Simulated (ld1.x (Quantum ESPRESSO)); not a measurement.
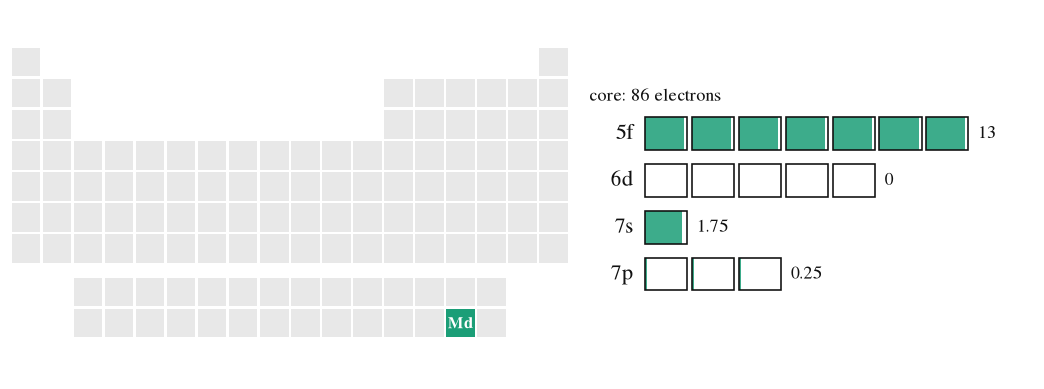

Figure 1. Left, the place of mendelevium in the periodic table; right, the valence shells of the reference configuration: a box for each of the 2l + 1 orbitals, shaded by the share of the shell that is filled, with the electron count at the right.

## Pseudopotential generation for Md (part 1 of 2)

Mendelevium (Md, Z = 101), core [Rn], reference valence 5f13 6d0 7s1.75 7p0.25, valence charge 15. Computed at this level: TM semilocal potential, LDA (PZ), scalar-relativistic, made with ld1.x (Quantum ESPRESSO) 7.5.

Input file:
```
 &input
   title='Md', zed=101., rel=1, dft='PZ', iswitch=3,
   config='[Rn] 5f13 6d0 7s1.75 7p0.25',
   nld=4, rlderiv=4.55, eminld=-2.0, emaxld=5.0, deld=0.02
 /
 &inputp
   pseudotype=1, tm=.true., lloc=1,
   nlcc=.true., new_core_ps=.true.,
   file_pseudopw='Md.pp', file_wfcaegen='ae.wfc', file_wfcncgen='nc.wfc'
 /
4
7S  1  0   1.75   0.00  2.65  2.65  0.0
6D  3  2   0.00   0.00  4.20  4.20  0.0
5F  4  3  13.00   0.00  1.40  1.40  0.0
7P  2  1   0.25   0.00  4.20  4.20  0.0
 &test
   configts(1)='5f13 6d0 7s1.75 7p0.25'
 /
```

Input of the test run:
```
 &input
   title='Md', zed=101., rel=1, dft='PZ', iswitch=2,
   config='[Rn] 5f13 6d0 7s1.75 7p0.25'
 /
 &test
   file_pseudo='Md.pp', nconf=10,
   configts(1)='5f13 6d0 7s1.75 7p0.25',
   configts(2)='5f13 6d0 7s2 7p0',
   configts(3)='5f13 6d0 7s1 7p0',
   configts(4)='5f13 6d0 7s0 7p0',
   configts(5)='5f13 6d0 7s1.5 7p0',
   configts(6)='5f12 6d1 7s1 7p0',
   configts(7)='5f12 6d1 7s2 7p0',
   configts(8)='5f13 6d0 7s1 7p1',
   configts(9)='5f13 6d0 7s1.75 7p0.25', lsdts(9)=1,
   configts(10)='5f13 6d0 7s2 7p0', lsdts(10)=1
 /
```

Hardware: 1 CPU thread, shared host.

Command:
```bash
ld1.x < Md.in > Md.out
```

Output:
```
     Program LD1 v.7.5
     --------------------------- All-electron run ----------------------------

     Md
     scalar relativistic calculation

     atomic number is101.00
     dft =PZ   lsd =0 sic =0 latt =0  beta=0.20 tr2=1.0E-14
     Exchange-correlation= PZ
                           (   1   1   0   0   0   0   0)
     mesh =1299 r(mesh) = 100.47204 a.u. xmin = -7.00 dx = 0.01250
     1 Ry =  13.60569312 eV, c = 137.03599908

     n l     nl                  e(Ry)          e(Ha)          e(eV)
     1 0     1S 1( 2.00)    -10773.8935     -5386.9468   -146586.2891
     2 0     2S 1( 2.00)     -2090.3908     -1045.1954    -28441.2163
     2 1     2P 1( 6.00)     -1667.7121      -833.8560    -22690.3786
     3 0     3S 1( 2.00)      -542.7990      -271.3995     -7385.1571
     3 1     3P 1( 6.00)      -428.1074      -214.0537     -5824.6974
     4 0     4S 1( 2.00)      -145.3289       -72.6644     -1977.2999
     4 1     4P 1( 6.00)      -108.0792       -54.0396     -1470.4925
     3 2     3D 1(10.00)      -343.7011      -171.8506     -4676.2922
     5 0     5S 1( 2.00)       -33.5240       -16.7620      -456.1174
     5 1     5P 1( 6.00)       -21.5113       -10.7556      -292.6756
     4 2     4D 1(10.00)       -75.9401       -37.9700     -1033.2176
     6 0     6S 1( 2.00)        -4.6198        -2.3099       -62.8551
     5 2     5D 1(10.00)       -10.4400        -5.2200      -142.0431
     4 3     4F 1(14.00)       -43.6191       -21.8096      -593.4688
     6 1     6P 1( 6.00)        -1.9136        -0.9568       -26.0365
     5 3     5F 1(13.00)        -0.4472        -0.2236        -6.0840
     6 2     6D 1( 0.00)        -0.0666        -0.0333        -0.9063
     7 0     7S 1( 1.75)        -0.3418        -0.1709        -4.6504
     7 1     7P 1( 0.25)        -0.0836        -0.0418        -1.1373

     final scf error:  5.2E-15 reached in  37 iterations

     Etot =  -71273.561220 Ry,  -35636.780610 Ha, -969726.201746 eV

     Ekin =   88109.439127 Ry,   44054.719563 Ha, 1198789.990000 eV
     Encl = -184462.106018 Ry,  -92231.053009 Ha,-2509734.807297 eV
     Eh   =   26168.204901 Ry,   13084.102450 Ha,  356036.565458 eV
     Exc  =   -1089.099230 Ry,    -544.549615 Ha,  -14817.949906 eV

     normalization and overlap integrals

     s(1S/1S) =  1.000000  <r> =   0.0118  <r2> =    0.0002  r(max) =   0.0067
     s(2S/2S) =  1.000000  <r> =   0.0494  <r2> =    0.0029  r(max) =   0.0417
     s(2P/2P) =  1.000000  <r> =   0.0475  <r2> =    0.0028  r(max) =   0.0368
     s(3S/3S) =  1.000000  <r> =   0.1279  <r2> =    0.0188  r(max) =   0.1176
     s(3P/3P) =  1.000000  <r> =   0.1347  <r2> =    0.0211  r(max) =   0.1237
     s(4S/4S) =  1.000000  <r> =   0.2745  <r2> =    0.0850  r(max) =   0.2618
     s(4P/4P) =  1.000000  <r> =   0.3005  <r2> =    0.1025  r(max) =   0.2858
     s(3D/3D) =  1.000000  <r> =   0.1231  <r2> =    0.0177  r(max) =   0.1013
     s(5S/5S) =  1.000000  <r> =   0.5548  <r2> =    0.3441  r(max) =   0.5339
     s(5P/5P) =  1.000000  <r> =   0.6318  <r2> =    0.4482  r(max) =   0.5974
     s(4D/4D) =  1.000000  <r> =   0.3104  <r2> =    0.1107  r(max) =   0.2893
     s(6S/6S) =  1.000000  <r> =   1.2259  <r2> =    1.6821  r(max) =   1.1161
     s(5D/5D) =  1.000000  <r> =   0.7293  <r2> =    0.6043  r(max) =   0.6686
     s(4F/4F) =  1.000000  <r> =   0.2996  <r2> =    0.1041  r(max) =   0.2460
     s(6P/6P) =  1.000000  <r> =   1.5876  <r2> =    2.8562  r(max) =   1.3804
     s(5F/5F) =  1.000000  <r> =   1.0907  <r2> =    1.4963  r(max) =   0.8064
     s(6D/6D) =  1.000000  <r> =   3.9961  <r2> =   20.8523  r(max) =   2.3926
     s(7S/7S) =  1.000000  <r> =   3.7175  <r2> =   15.7718  r(max) =   3.0722
     s(7P/7P) =  1.000000  <r> =   6.1780  <r2> =   44.3923  r(max) =   4.9401

     ------------------------ End of All-electron run ------------------------

     --------------------- Generating NC pseudopotential ---------------------

      Generating local pot.: lloc=1, matching radius rcloc =   4.2000

      Computing core charge for nlcc:

       r > 0.78 : true rho core
      Core charge pseudized with two Bessel functions
      Integrated core pseudo-charge :  39.44

      Wfc   7S  rcut= 2.677  Using Troullier-Martins method

      Wfc   6D  rcut= 4.199  Using Troullier-Martins method

      Wfc   5F  rcut= 1.398  Using Troullier-Martins method

     ------------------- End of pseudopotential generation -------------------

     --------------------------- All-electron run ----------------------------

     Md
     scalar relativistic calculation

     atomic number is101.00
     dft =PZ   lsd =0 sic =0 latt =0  beta=0.20 tr2=1.0E-14
     Exchange-correlation= PZ
                           (   1   1   0   0   0   0   0)
     mesh =1299 r(mesh) = 100.47204 a.u. xmin = -7.00 dx = 0.01250
     1 Ry =  13.60569312 eV, c = 137.03599908

     n l     nl                  e(Ry)          e(Ha)          e(eV)
     1 0     1S 1( 2.00)    -10773.8935     -5386.9468   -146586.2891
     2 0     2S 1( 2.00)     -2090.3908     -1045.1954    -28441.2163
     2 1     2P 1( 6.00)     -1667.7121      -833.8560    -22690.3786
     3 0     3S 1( 2.00)      -542.7990      -271.3995     -7385.1571
     3 1     3P 1( 6.00)      -428.1074      -214.0537     -5824.6974
     4 0     4S 1( 2.00)      -145.3289       -72.6644     -1977.2999
     4 1     4P 1( 6.00)      -108.0792       -54.0396     -1470.4925
     3 2     3D 1(10.00)      -343.7011      -171.8506     -4676.2922
     5 0     5S 1( 2.00)       -33.5240       -16.7620      -456.1174
     5 1     5P 1( 6.00)       -21.5113       -10.7556      -292.6756
     4 2     4D 1(10.00)       -75.9401       -37.9700     -1033.2176
     6 0     6S 1( 2.00)        -4.6198        -2.3099       -62.8551
     5 2     5D 1(10.00)       -10.4400        -5.2200      -142.0431
     4 3     4F 1(14.00)       -43.6191       -21.8096      -593.4688
     6 1     6P 1( 6.00)        -1.9136        -0.9568       -26.0365
     5 3     5F 1(13.00)        -0.4472        -0.2236        -6.0840
     6 2     6D 1( 0.00)        -0.0666        -0.0333        -0.9063
     7 0     7S 1( 1.75)        -0.3418        -0.1709        -4.6504
     7 1     7P 1( 0.25)        -0.0836        -0.0418        -1.1373

     final scf error:  5.2E-15 reached in  37 iterations

     Etot =  -71273.561220 Ry,  -35636.780610 Ha, -969726.201746 eV

     Ekin =   88109.439127 Ry,   44054.719563 Ha, 1198789.990000 eV
     Encl = -184462.106018 Ry,  -92231.053009 Ha,-2509734.807297 eV
     Eh   =   26168.204901 Ry,   13084.102450 Ha,  356036.565458 eV
     Exc  =   -1089.099230 Ry,    -544.549615 Ha,  -14817.949906 eV

     normalization and overlap integrals

     s(1S/1S) =  1.000000  <r> =   0.0118  <r2> =    0.0002  r(max) =   0.0067
     s(2S/2S) =  1.000000  <r> =   0.0494  <r2> =    0.0029  r(max) =   0.0417
     s(2P/2P) =  1.000000  <r> =   0.0475  <r2> =    0.0028  r(max) =   0.0368
     s(3S/3S) =  1.000000  <r> =   0.1279  <r2> =    0.0188  r(max) =   0.1176
     s(3P/3P) =  1.000000  <r> =   0.1347  <r2> =    0.0211  r(max) =   0.1237
     s(4S/4S) =  1.000000  <r> =   0.2745  <r2> =    0.0850  r(max) =   0.2618
     s(4P/4P) =  1.000000  <r> =   0.3005  <r2> =    0.1025  r(max) =   0.2858
     s(3D/3D) =  1.000000  <r> =   0.1231  <r2> =    0.0177  r(max) =   0.1013
     s(5S/5S) =  1.000000  <r> =   0.5548  <r2> =    0.3441  r(max) =   0.5339
     s(5P/5P) =  1.000000  <r> =   0.6318  <r2> =    0.4482  r(max) =   0.5974
     s(4D/4D) =  1.000000  <r> =   0.3104  <r2> =    0.1107  r(max) =   0.2893
     s(6S/6S) =  1.000000  <r> =   1.2259  <r2> =    1.6821  r(max) =   1.1161
     s(5D/5D) =  1.000000  <r> =   0.7293  <r2> =    0.6043  r(max) =   0.6686
     s(4F/4F) =  1.000000  <r> =   0.2996  <r2> =    0.1041  r(max) =   0.2460
     s(6P/6P) =  1.000000  <r> =   1.5876  <r2> =    2.8562  r(max) =   1.3804
     s(5F/5F) =  1.000000  <r> =   1.0907  <r2> =    1.4963  r(max) =   0.8064
     s(6D/6D) =  1.000000  <r> =   3.9961  <r2> =   20.8523  r(max) =   2.3926
     s(7S/7S) =  1.000000  <r> =   3.7175  <r2> =   15.7718  r(max) =   3.0722
     s(7P/7P) =  1.000000  <r> =   6.1780  <r2> =   44.3923  r(max) =   4.9401

     ------------------------ End of All-electron run ------------------------

     Computing logarithmic derivative in   4.55465
     Computing logarithmic derivative in   4.55465
     Computing the partial wave expansion
     R is outside the sphere for l=    0 j= 0.00
       no projector for channel:   1
     R is outside the sphere for l=    2 j= 0.00
     R is outside the sphere for l=    3 j= 0.00

     ---------------------- Testing the pseudopotential ----------------------

     Md
     scalar relativistic calculation

     atomic number is101.00   valence charge is 15.00
     dft =PZ   lsd =0 sic =0 latt =0  beta=0.20 tr2=1.0E-14
     mesh =1299 r(mesh) = 100.47204 xmin = -7.00 dx = 0.01250

     n l     nl             e AE (Ry)        e PS (Ry)    De AE-PS (Ry)
     4 3     5F   1(13.00)       -0.44716       -0.44716       -0.00000
     3 2     6D   1( 0.00)       -0.06661       -0.06661       -0.00000
     1 0     7S   1( 1.75)       -0.34180       -0.34180        0.00000
     2 1     7P   1( 0.25)       -0.08359       -0.08362        0.00003

     eps = 1.6E-15  iter =  9

     Etot =  -71273.561220 Ry,  -35636.780610 Ha, -969726.201746 eV
     Etotps =  -288.493308 Ry,    -144.246654 Ha,   -3925.151421 eV

     Ekin =     245.184231 Ry,     122.592116 Ha,    3335.901409 eV
     Encl =    -271.375403 Ry,    -135.687701 Ha,   -3692.250449 eV
     Ehrt =     156.458839 Ry,      78.229420 Ha,    2128.730953 eV
     Ecxc =    -163.987978 Ry,     -81.993989 Ha,   -2231.170109 eV
     (Ecc =    -127.961747 Ry,     -63.980873 Ha,   -1741.008260 eV)
     Epseu=    -254.772998 Ry,    -127.386499 Ha,   -3466.363225 eV

     ---------------------- End of pseudopotential test ----------------------
```

Output of the test run (extracts):
```
     ---------------------- Testing the pseudopotential ----------------------

     Md
     scalar relativistic calculation

     atomic number is101.00   valence charge is 15.00
     dft =PZ   lsd =0 sic =0 latt =0  beta=0.20 tr2=1.0E-14
     mesh =1299 r(mesh) = 100.47204 xmin = -7.00 dx = 0.01250

     n l     nl             e AE (Ry)        e PS (Ry)    De AE-PS (Ry)
     4 3     5F   1(13.00)       -0.44716       -0.44716       -0.00000
     3 2     6D   1( 0.00)       -0.06661       -0.06661       -0.00000
     1 0     7S   1( 1.75)       -0.34180       -0.34180        0.00000
     2 1     7P   1( 0.25)       -0.08359       -0.08362        0.00003

     eps = 5.1E-15  iter = 14

     Etot =  -71273.561220 Ry,  -35636.780610 Ha, -969726.201746 eV
     Etotps =  -288.493308 Ry,    -144.246654 Ha,   -3925.151420 eV

     Ekin =     245.184233 Ry,     122.592117 Ha,    3335.901435 eV
     Encl =    -271.375403 Ry,    -135.687702 Ha,   -3692.250455 eV
     Ehrt =     156.458840 Ry,      78.229420 Ha,    2128.730961 eV
     Ecxc =    -163.987978 Ry,     -81.993989 Ha,   -2231.170111 eV
     (Ecc =    -127.961747 Ry,     -63.980873 Ha,   -1741.008260 eV)
     Epseu=    -254.773000 Ry,    -127.386500 Ha,   -3466.363250 eV

     ---------------------- End of pseudopotential test ----------------------

     ---------------------- Testing the pseudopotential ----------------------

     Md
     scalar relativistic calculation

     atomic number is101.00   valence charge is 15.00
     dft =PZ   lsd =0 sic =0 latt =0  beta=0.20 tr2=1.0E-14
     mesh =1299 r(mesh) = 100.47204 xmin = -7.00 dx = 0.01250

     n l     nl             e AE (Ry)        e PS (Ry)    De AE-PS (Ry)
     4 3     5F   1(13.00)       -0.40776       -0.40664       -0.00112
     3 2     6D   1( 0.00)       -0.03982       -0.03961       -0.00020
     1 0     7S   1( 2.00)       -0.31649       -0.31624       -0.00025
     2 1     7P   1( 0.00)       -0.06346       -0.06358        0.00012

     eps = 3.6E-15  iter = 14

     Etot =  -71273.624958 Ry,  -35636.812479 Ha, -969727.068935 eV
     Etotps =  -288.557050 Ry,    -144.278525 Ha,   -3926.018664 eV
     dEtot_ae =      -0.063737 Ry
     dEtot_ps =      -0.063741 Ry,   Delta E=       0.000004 Ry

     Ekin =     245.086598 Ry,     122.543299 Ha,    3334.573034 eV
     Encl =    -271.948027 Ry,    -135.974013 Ha,   -3700.041399 eV
     Ehrt =     157.043492 Ry,      78.521746 Ha,    2136.685561 eV
     Ecxc =    -164.026838 Ry,     -82.013419 Ha,   -2231.698817 eV
     (Ecc =    -127.961747 Ry,     -63.980873 Ha,   -1741.008260 eV)
     Epseu=    -254.712275 Ry,    -127.356137 Ha,   -3465.537044 eV

     ---------------------- End of pseudopotential test ----------------------

     ---------------------- Testing the pseudopotential ----------------------

     Md
     scalar relativistic calculation

     atomic number is101.00   valence charge is 15.00
     dft =PZ   lsd =0 sic =0 latt =0  beta=0.20 tr2=1.0E-14
     mesh =1299 r(mesh) = 100.47204 xmin = -7.00 dx = 0.01250

     n l     nl             e AE (Ry)        e PS (Ry)    De AE-PS (Ry)
     4 3     5F   1(13.00)       -0.92306       -0.92362        0.00056
     3 2     6D   1( 0.00)       -0.47161       -0.47211        0.00050
     1 0     7S   1( 1.00)       -0.73541       -0.73682        0.00141
     2 1     7P   1( 0.00)       -0.38733       -0.38777        0.00043

     eps = 5.9E-15  iter = 17

     Etot =  -71273.103918 Ry,  -35636.551959 Ha, -969719.979831 eV
     Etotps =  -288.035301 Ry,    -144.017651 Ha,   -3918.919916 eV
     dEtot_ae =       0.457302 Ry
     dEtot_ps =       0.458007 Ry,   Delta E=      -0.000705 Ry

     Ekin =     245.426925 Ry,     122.713463 Ha,    3339.203426 eV
     Encl =    -264.332809 Ry,    -132.166404 Ha,   -3596.431077 eV
     Ehrt =     149.615961 Ry,      74.807980 Ha,    2035.628845 eV
     Ecxc =    -163.693400 Ry,     -81.846700 Ha,   -2227.162161 eV
     (Ecc =    -127.961747 Ry,     -63.980873 Ha,   -1741.008260 eV)
     Epseu=    -255.051978 Ry,    -127.525989 Ha,   -3470.158948 eV

     ---------------------- End of pseudopotential test ----------------------

     ---------------------- Testing the pseudopotential ----------------------

     Md
     scalar relativistic calculation

     atomic number is101.00   valence charge is 15.00
     dft =PZ   lsd =0 sic =0 latt =0  beta=0.20 tr2=1.0E-14
     mesh =1299 r(mesh) = 100.47204 xmin = -7.00 dx = 0.01250

     n l     nl             e AE (Ry)        e PS (Ry)    De AE-PS (Ry)
     4 3     5F   1(13.00)       -1.51329       -1.52347        0.01019  !
     3 2     6D   1( 0.00)       -0.97037       -0.97660        0.00623  !
     1 0     7S   1( 0.00)       -1.18226       -1.19349        0.01123  !
     2 1     7P   1( 0.00)       -0.73043       -0.74036        0.00993  !

     eps = 7.2E-15  iter = 13

     Etot =  -71272.144611 Ry,  -35636.072305 Ha, -969706.927789 eV
     Etotps =  -287.070468 Ry,    -143.535234 Ha,   -3905.792687 eV
     dEtot_ae =       1.416610 Ry
     dEtot_ps =       1.422841 Ry,   Delta E=      -0.006231 Ry

     Ekin =     245.988003 Ry,     122.994001 Ha,    3346.837275 eV
     Encl =    -255.621480 Ry,    -127.810740 Ha,   -3477.907407 eV
     Ehrt =     141.525373 Ry,      70.762687 Ha,    1925.550799 eV
     Ecxc =    -163.331470 Ry,     -81.665735 Ha,   -2222.237851 eV
     (Ecc =    -127.961747 Ry,     -63.980873 Ha,   -1741.008260 eV)
     Epseu=    -255.630894 Ry,    -127.815447 Ha,   -3478.035502 eV

     ---------------------- End of pseudopotential test ----------------------

     ---------------------- Testing the pseudopotential ----------------------

     Md
     scalar relativistic calculation

     atomic number is101.00   valence charge is 15.00
     dft =PZ   lsd =0 sic =0 latt =0  beta=0.20 tr2=1.0E-14
     mesh =1299 r(mesh) = 100.47204 xmin = -7.00 dx = 0.01250

     n l     nl             e AE (Ry)        e PS (Ry)    De AE-PS (Ry)
     4 3     5F   1(13.00)       -0.65435       -0.65350       -0.00085
     3 2     6D   1( 0.00)       -0.24354       -0.24343       -0.00011
     1 0     7S   1( 1.50)       -0.51920       -0.51936        0.00016
     2 1     7P   1( 0.00)       -0.21739       -0.21739        0.00000

     eps = 5.6E-15  iter = 17

     Etot =  -71273.416865 Ry,  -35636.708432 Ha, -969724.237689 eV
     Etotps =  -288.348832 Ry,    -144.174416 Ha,   -3923.185722 eV
     dEtot_ae =       0.144356 Ry
     dEtot_ps =       0.144476 Ry,   Delta E=      -0.000121 Ry

     Ekin =     245.234932 Ry,     122.617466 Ha,    3336.591233 eV
     Encl =    -268.298186 Ry,    -134.149093 Ha,   -3650.382785 eV
     Ehrt =     153.438641 Ry,      76.719320 Ha,    2087.639062 eV
     Ecxc =    -163.866060 Ry,     -81.933030 Ha,   -2229.511319 eV
     (Ecc =    -127.961747 Ry,     -63.980873 Ha,   -1741.008260 eV)
     Epseu=    -254.858160 Ry,    -127.429080 Ha,   -3467.521913 eV

     ---------------------- End of pseudopotential test ----------------------

     ---------------------- Testing the pseudopotential ----------------------

     Md
     scalar relativistic calculation

     atomic number is101.00   valence charge is 15.00
     dft =PZ   lsd =0 sic =0 latt =0  beta=0.20 tr2=1.0E-14
     mesh =1299 r(mesh) = 100.47204 xmin = -7.00 dx = 0.01250

     n l     nl             e AE (Ry)        e PS (Ry)    De AE-PS (Ry)
     4 3     5F   1(12.00)       -1.27467       -1.36419        0.08952  !
     3 2     6D   1( 1.00)       -0.57428       -0.58376        0.00949  !
     1 0     7S   1( 1.00)       -0.80546       -0.81013        0.00467
     2 1     7P   1( 0.00)       -0.42441       -0.41993       -0.00448

     eps = 3.3E-15  iter = 16

     Etot =  -71272.525139 Ry,  -35636.262570 Ha, -969712.105147 eV
     Etotps =  -287.422878 Ry,    -143.711439 Ha,   -3910.587477 eV
     dEtot_ae =       1.036081 Ry
     dEtot_ps =       1.070430 Ry,   Delta E=      -0.034349 Ry

     Ekin =     238.852331 Ry,     119.426165 Ha,    3249.751513 eV
     Encl =    -259.762386 Ry,    -129.881193 Ha,   -3534.247310 eV
     Ehrt =     143.884077 Ry,      71.942039 Ha,    1957.642601 eV
     Ecxc =    -162.727116 Ry,     -81.363558 Ha,   -2214.015206 eV
     (Ecc =    -127.961747 Ry,     -63.980873 Ha,   -1741.008260 eV)
     Epseu=    -247.669784 Ry,    -123.834892 Ha,   -3369.719075 eV

     ---------------------- End of pseudopotential test ----------------------
```

(Continued in part 2.) Outcome of the run: generated.

Cost: the calculation behind this took 3.6 s on one thread (processor not recorded).
